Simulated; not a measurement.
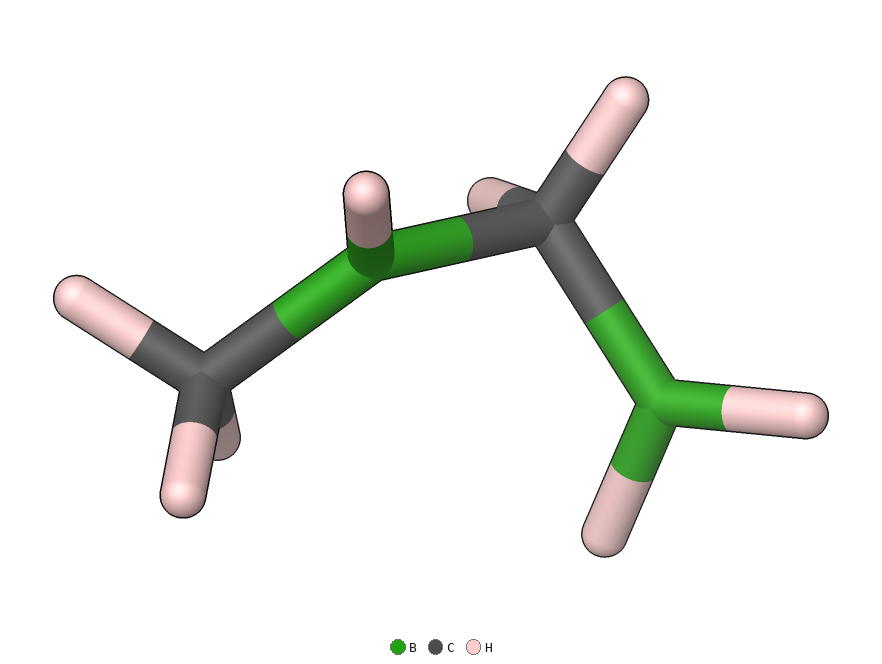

The structure as it stands in the input.

The calculation was set up as follows.

```yaml
crystal:
  periodic: [false, false, false]
  atoms:
    - {symbol: B, position_ang: [-0.725097, 1.603191, -0.240168]}
    - {symbol: C, position_ang: [-1.041384, 0.268468, 0.477684]}
    - {symbol: B, position_ang: [0.321935, -0.479840, 0.677109]}
    - {symbol: C, position_ang: [1.091585, -1.165279, -0.489872]}
    - {symbol: H, position_ang: [-0.378088, 1.600596, -1.387082]}
    - {symbol: H, position_ang: [-0.782914, 2.651345, 0.335773]}
    - {symbol: H, position_ang: [-1.590251, 0.396606, 1.410463]}
    - {symbol: H, position_ang: [-1.593852, -0.348652, -0.246729]}
    - {symbol: H, position_ang: [0.805183, -0.513953, 1.777053]}
    - {symbol: H, position_ang: [0.618158, -1.093272, -1.470916]}
    - {symbol: H, position_ang: [1.246478, -2.224863, -0.250271]}
    - {symbol: H, position_ang: [2.105047, -0.749748, -0.558941]}
basis:
  gaussian: {orbitals: def2-SVP}
hamiltonian: {xc: {name: r2SCAN}}
md: {timestep: 0.5 fs, n_steps: 30, ensemble: nvt_nose_hoover, temperature: 300, initial_velocities: maxwell_boltzmann, seed: 117}
```

Command:

```sh
dft run in.yaml --threads 2 --pin off --events-out ev --progress --plain --max-ram 4352MiB
```

Output (its end):

```
mean field -3551.16968436 eV, -130.5030788311 hartree, gradient 2.0e-5 eV, S^2 0.000000; 1 other end points of the search recorded, 0 dependent functions left out
the calculation of the forces begins
reference -3551.16969497 eV, -130.5030792208 hartree; 15, 15 occupied and 81, 81 virtual orbitals, 1088 factors
md step    30: t =    15.00 fs  T =   181.5 K  F+E_penalty+E_count = -3551.16968436 eV  E_kin = 0.234640 eV  conserved = -3550.93676104 eV  (27 SCF iters)
Total energy: -3551.16969497 eV, -130.5030792208 hartree
Atom 0 at    -0.668289     1.546425    -0.260695 Å, force    -0.505142     0.072607     1.009318 eV/Å
Atom 1 at    -1.075270     0.261113     0.513175 Å, force     0.569778     0.410281     0.132684 eV/Å
Atom 2 at     0.311469    -0.476703     0.676870 Å, force    -0.659528     0.158249     0.355597 eV/Å
Atom 3 at     1.047405    -1.124447    -0.501256 Å, force     1.945824    -0.394382    -0.113349 eV/Å
Atom 4 at    -0.264429     1.455818    -1.350424 Å, force     0.376439    -0.089371    -1.094292 eV/Å
Atom 5 at    -0.704251     2.651963     0.228043 Å, force    -0.018602    -0.035400     0.114945 eV/Å
Atom 6 at    -1.607749     0.428750     1.464699 Å, force    -0.023782    -0.119587    -0.253874 eV/Å
Atom 7 at    -1.558880    -0.391051    -0.226041 Å, force    -0.432708    -0.135853    -0.044321 eV/Å
Atom 8 at     0.863652    -0.453650     1.750625 Å, force     0.007092    -0.143586     0.179225 eV/Å
Atom 9 at     0.724191    -0.975344    -1.531662 Å, force    -0.404545     0.117393    -0.198359 eV/Å
Atom 10 at     1.347519    -2.197973    -0.396533 Å, force    -0.316339     0.440233     0.235810 eV/Å
Atom 11 at     2.062931    -0.624231    -0.393917 Å, force    -0.538485    -0.280583    -0.323384 eV/Å
Dipole moment:     0.000055    -0.193263    -0.065858 e Å
```

Self-consistency was reached.

The run behind this (12 atoms in its input) took 83 s of wall time on 2 threads of Arm Neoverse V1. The host was shared with other jobs. The program was a development build.
